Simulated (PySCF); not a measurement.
```json
{"atom": "C", "x (Å)": "1.9142", "y (Å)": "-0.5196", "z (Å)": "-0.2020"}
{"atom": "C", "x (Å)": "0.5548", "y (Å)": "-0.0639", "z (Å)": "0.1129"}
{"atom": "C", "x (Å)": "-0.7761", "y (Å)": "-0.4491", "z (Å)": "-0.4976"}
{"atom": "O", "x (Å)": "-1.0569", "y (Å)": "-1.8175", "z (Å)": "-0.4604"}
{"atom": "C", "x (Å)": "-1.4218", "y (Å)": "0.4625", "z (Å)": "0.5942"}
{"atom": "C", "x (Å)": "-0.0143", "y (Å)": "0.8066", "z (Å)": "0.9857"}
{"atom": "Br", "x (Å)": "0.5208", "y (Å)": "2.9316", "z (Å)": "-0.7475"}
{"atom": "H", "x (Å)": "1.9549", "y (Å)": "-1.6069", "z (Å)": "-0.1289"}
{"atom": "H", "x (Å)": "2.1638", "y (Å)": "-0.2569", "z (Å)": "-1.2309"}
{"atom": "H", "x (Å)": "2.6418", "y (Å)": "-0.0716", "z (Å)": "0.4693"}
{"atom": "H", "x (Å)": "-0.9027", "y (Å)": "-0.0419", "z (Å)": "-1.5097"}
{"atom": "H", "x (Å)": "-1.9540", "y (Å)": "-1.9649", "z (Å)": "-0.7775"}
{"atom": "H", "x (Å)": "-2.0463", "y (Å)": "1.2787", "z (Å)": "0.2375"}
{"atom": "H", "x (Å)": "-1.9546", "y (Å)": "-0.1031", "z (Å)": "1.3577"}
{"atom": "H", "x (Å)": "0.3720", "y (Å)": "1.4240", "z (Å)": "1.7752"}
```

Geometry: GFN2-xTB; at this geometry the atoms fall into two loosely joined parts.

These are results of UKS B3LYP, def2-TZVP-core on Br, pcH-1 on C H O, non-relativistic, mean-field spin-orbit, GIAO (PySCF 2.14.0, density-fitted response routines), not measurements.

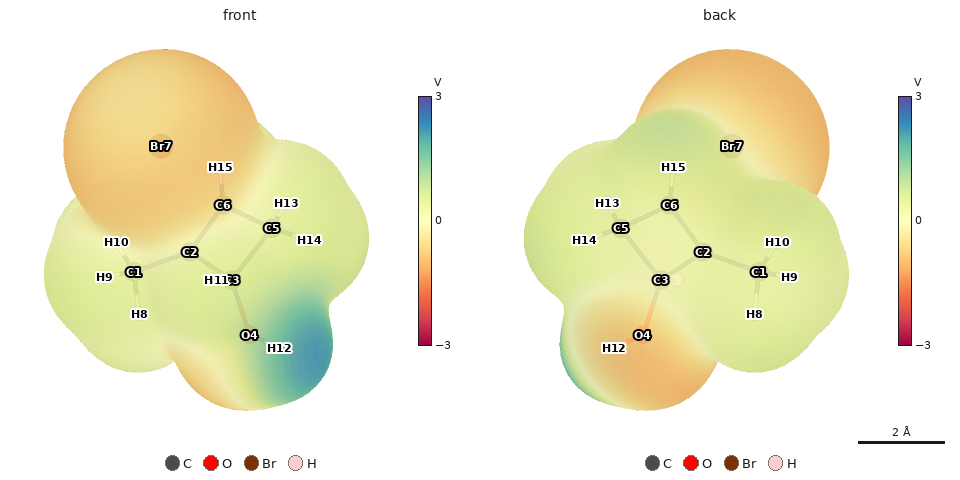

C5H8BrO (doublet). The electrostatic potential painted on the density surface at 0.001 e/bohr³, seen from the front and from behind; red is negative and blue positive.

### Describe the electrostatic potential map.

The most negative region (about −1.0 V) lies over O4 and Br7, the most positive (about +2.2 V) over H12.

The PySCF run behind this (15 atoms in its input) took 2.4 min on one thread of Arm Neoverse V2, with a peak memory of 1.3 GiB. The host was shared, so the time is rough.
